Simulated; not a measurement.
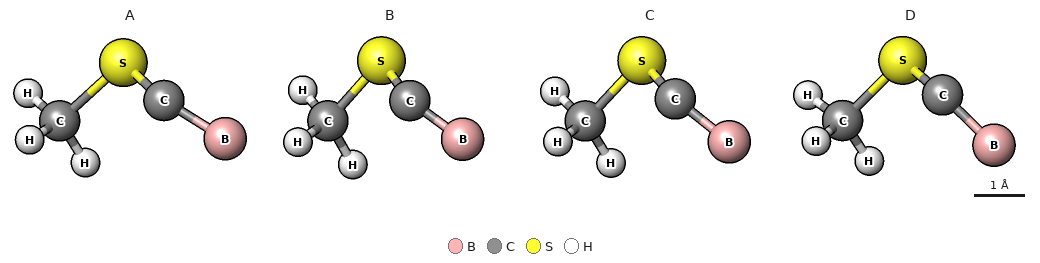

4 geometries from one relaxation of C₂H₃BS, in shuffled order. The picture is a ball-and-stick view, seen at a tilt.



Method: RKS PBE-D4/def2-SVP. Settings: force threshold 0.03 eV/Å; at most 250 steps.

Order the frames from highest to lowest energy.

Answer. B, C, D, A. They are steps 0, 1, 2, 8, at +72.0 kcal/mol, +17.4 kcal/mol, +1.42 kcal/mol relative to the last. The atom that moves furthest after the best rigid fit is the B atom (0.50 Å). Largest moves by element: B 0.50 Å, H 0.39 Å, C 0.36 Å, S 0.11 Å. Among the contacts that change: B–S 2.573 → 2.883 Å, C–S 1.439 → 1.625 Å, C–S 1.677 → 1.849 Å, B–C 1.324 → 1.459 Å. Among the angles between lasting bonds that change: S–C–H 91.9° → 107.7°, C–S–C 92.5° → 107.7°, S–C–H 113.5° → 108.2°. After 7 accepted moves (8 points after the start) the energy has fallen by 72.0 kcal/mol. Largest force component: 9.3 eV/Å at the start, 0.012 eV/Å at the end. The line search rejected the trial step at point 7 of the run, counted from 0.

Run time: the run behind this (7 atoms in its input) took 7 s on 2 threads of Intel Xeon 6975P-C. Command: `dft run in.yaml --threads 2 --pin off --events-out ev --progress --plain --max-ram 4352MiB`. The host was shared, so the time is rough. The program was a development build.
